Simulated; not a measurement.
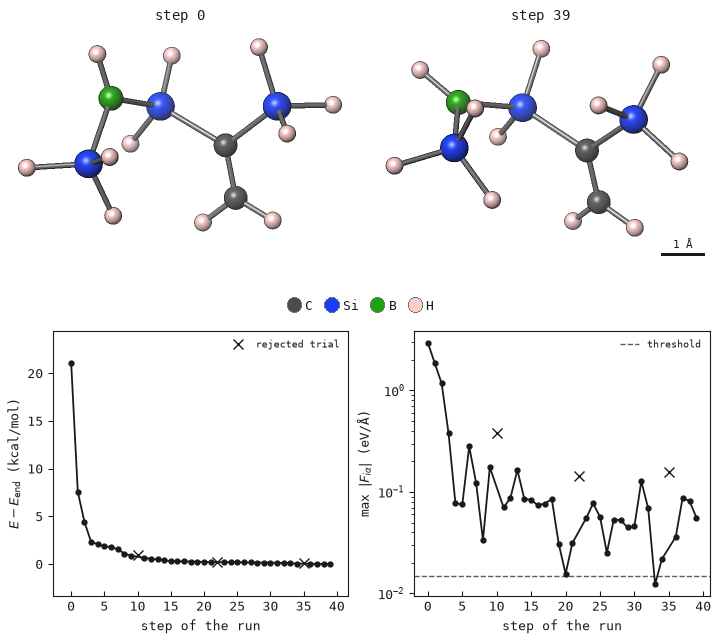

First and last geometry of a relaxation of C2H11BSi3, with the history of the run. A ball-and-stick model, seen at a tilt.

The run was meant to prepare an end point of a later path (torsion) calculation, from a guessed geometry; whether the relaxed structure still is that end point isn't judged here.

All numbers below come from RKS PBE-D4/6-31G. Set-up: no spin polarisation; force threshold 0.015 eV/Å; at most 40 steps.

Q: Read the history and describe the run.

A: The relaxation stopped without meeting its thresholds, so the last structure isn't shown to be converged. It used up its limit of 40 steps. The atom that moves furthest after the best rigid fit is an H atom (1.96 Å). By element the largest moves are H 1.96 Å, Si 0.48 Å, B 0.48 Å, C 0.34 Å. Among the contacts that change: H–Si 1.369 → 1.523 Å, B–Si 1.922 → 2.027 Å, C–Si 1.818 → 1.913 Å, B–H 1.143 → 1.208 Å. Among the angles between lasting bonds that change: B–Si–H 108.3° → 113.8°, C–Si–B 110.1° → 115.2°, B–Si–H 109.8° → 114.8°. Among other motions, groups turn about C–Si by about 55°, B–Si by about 50°, B–Si by about 20°. The energy falls by 21.1 kcal/mol in 36 accepted moves (39 points after the start). The largest force component goes from 2.9 to 0.056 eV/Å. The line search rejected the trial steps at points 10, 22, 35 of the run, counted from 0. The forces were under the threshold at step 33 (counted from 0), but the run went on from there.

Time and hardware: the PBE-D4/6-31G relaxation behind this (17 atoms in its input) lasted 99 s of wall time on one thread of AMD EPYC 9R45 (Zen 5), with a peak memory of 0.19 GiB. The command was `dft run input.yaml --threads 1 --pin off --max-ram 2048MiB --backend cpu --events-out ev --progress --plain --runs-dir out`. The host was shared with other jobs. The program was a development build.
